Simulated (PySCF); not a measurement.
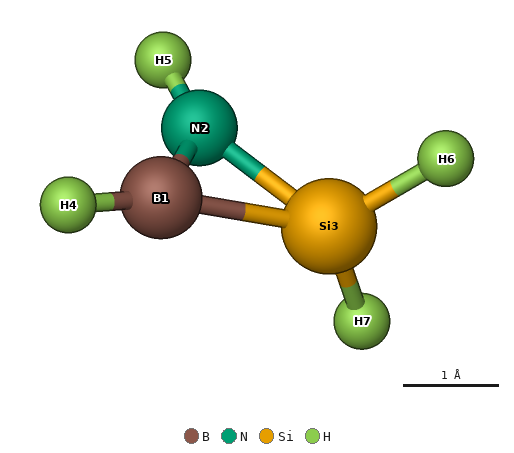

Figure 1. The structure (ball-and-stick view, seen at a tilt; atoms are numbered from 1 in the order of the input).

# Two runs on BSiNH$_{4}$

System: BSiNH$_{4}$, SMILES B1N[SiH2]1.
Method of the first run: RHF-CCSD(T), frozen core/def2-TZVPP, density fitting (PySCF 2.14.0).

The geometry comes from this level: PBE0-D4/def2-TZVP. Text and figures count atoms from 1; the logs count them from 0 in places.

## Input, the first run
```python
import json, numpy as np
from pyscf import gto, scf, dft, mp, cc
EV, BOHR = 27.211386245988, 0.529177210903
mol = gto.M(atom="""
B -0.990676 -0.515360 -0.254646
N 0.001537 0.232946 -0.848045
Si 0.496563 0.063654 0.828287
H -2.008790 -1.021281 -0.597609
H 0.205986 0.605261 -1.762917
H 0.551271 1.332246 1.599239
H 1.751407 -0.702815 1.039247
""", basis="def2-tzvpp", charge=0, spin=0, max_memory=4335, verbose=0)
def mean_field(mol, dm=None):
    mf = scf.RHF(mol).density_fit()
    mf.conv_tol = 1e-9
    mf.kernel(dm0=dm)
    if not mf.converged: mf = mf.newton().run(mf.mo_coeff, mf.mo_occ)
    assert mf.converged
    return mf
def d4(mol):
    return 0.0, np.zeros((7, 3))
def energy_and_gradient(mol, dm=None):
    mf = mean_field(mol, dm); e, g = d4(mol)
    return mf, (mf.e_tot + e) * EV, (mf.nuc_grad_method().kernel()[:7] + g) * EV / BOHR
out = {}
mf = mean_field(mol); frozen = 7
print(f"Hartree-Fock energy {mf.e_tot * EV:.6f} eV")
m2 = mp.MP2(mf, frozen=frozen or None).run()
out.update(reference=mf.e_tot * EV, same_spin=m2.e_corr_ss * EV, opposite_spin=m2.e_corr_os * EV, energy=m2.e_tot * EV, converged=True, frozen=frozen)
print(f"MP2 correlation {m2.e_corr * EV:.6f} eV")
c = cc.CCSD(mf, frozen=frozen or None); c.conv_tol = 1e-7; c.max_cycle = 80; eris = c.ao2mo(); c.kernel(eris=eris); t = c.ccsd_t(eris=eris)
t1 = c.t1 if isinstance(c.t1, tuple) else (c.t1, c.t1); t2 = c.t2 if isinstance(c.t2, tuple) else (c.t2,)
T1 = np.sqrt(sum((a**2).sum() for a in t1) / 2 / (mol.nelectron - 2 * frozen))
print(f"CCSD correlation {c.e_corr * EV:.6f} eV, (T) {t * EV:.6f} eV, T1 diagnostic {T1:.4f}")
out.update(ccsd=c.e_corr * EV, triples=t * EV, t1=T1, largest_double=max(abs(a).max() for a in t2 if a.size), energy=(c.e_tot + t) * EV, converged=bool(c.converged))
out['triplet_stable'] = bool(mf.stability(internal=False, external=True, return_status=True)[3])
out['s2'] = mf.spin_square()[0]; out['nelec'] = mol.nelec
print(f"Total energy {out['energy']:.6f} eV, <S^2> {out['s2']:.4f}")
json.dump(out, open("out.json", "w"), default=float)
```

Launched with:
```bash
OMP_NUM_THREADS=2 python run.py
```

Hardware: 2 threads of Arm Neoverse V1, 23 GiB of memory available, shared host.

## Output (the first run)
```
Hartree-Fock energy -10079.845285 eV
MP2 correlation -11.607988 eV
CCSD correlation -12.487742 eV, (T) -0.537683 eV, T1 diagnostic 0.0144
Total energy -10092.870710 eV, <S^2> 0.0000
```

The input of the second run differs as follows (lines with − go, lines with + come):
```diff
-B -0.990676 -0.515360 -0.254646
-N 0.001537 0.232946 -0.848045
-Si 0.496563 0.063654 0.828287
-H -2.008790 -1.021281 -0.597609
-H 0.205986 0.605261 -1.762917
-H 0.551271 1.332246 1.599239
-H 1.751407 -0.702815 1.039247
+B -0.960751 -0.688781 -0.423123
+N -0.153178 0.375268 -0.613226
+Si 0.819141 -0.119026 0.860274
+H -1.918753 -1.151106 -0.951941
+H -0.153432 1.107587 -1.297570
+H -0.557980 -1.308272 0.637371
+H 1.723658 -1.142197 0.156931
```

Predict how the results change.

With the same method and basis, the second run lies 8.2 kcal/mol higher.

## Output (the second run)
```
Hartree-Fock energy -10079.424822 eV
MP2 correlation -11.588153 eV
CCSD correlation -12.555853 eV, (T) -0.536460 eV, T1 diagnostic 0.0165
Total energy -10092.517136 eV, <S^2> 0.0000
```

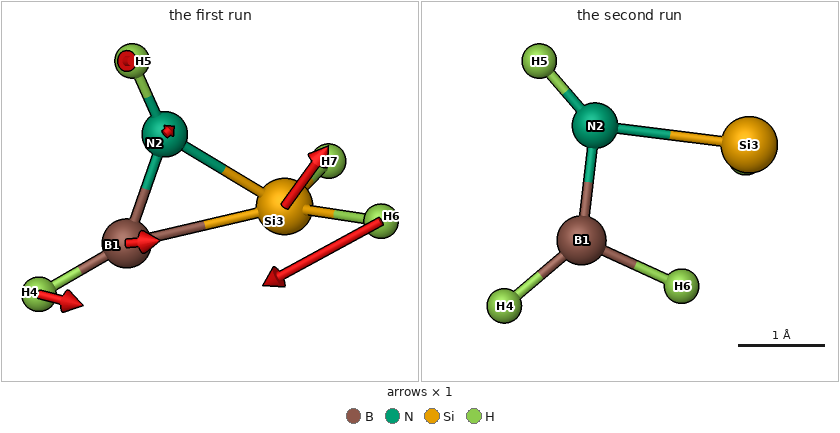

Figure 2. The two input geometries at one scale (ball-and-stick view, seen at a tilt). The red arrows on the first give the shifts of the atoms after the best rigid fit, at true length. The largest move after the best rigid fit is that of H6, 1.67 Å. By element the largest moves are H 1.67 Å, Si 0.95 Å, B 0.46 Å, N 0.17 Å. Among the contacts that change: B1–H6 3.038 → 1.293 Å, Si3–H6 1.485 → 1.833 Å, B1–Si3 1.929 → 2.267 Å, N2–Si3 1.756 → 1.833 Å.

## The two runs side by side

| quantity | the first run | the second run |
| --- | --- | --- |
| outcome | converged | converged |
| total energy (hartree) | −370.906157 | −370.893164 |
| wall time (shared host) | 2.7 min | 3.2 min |
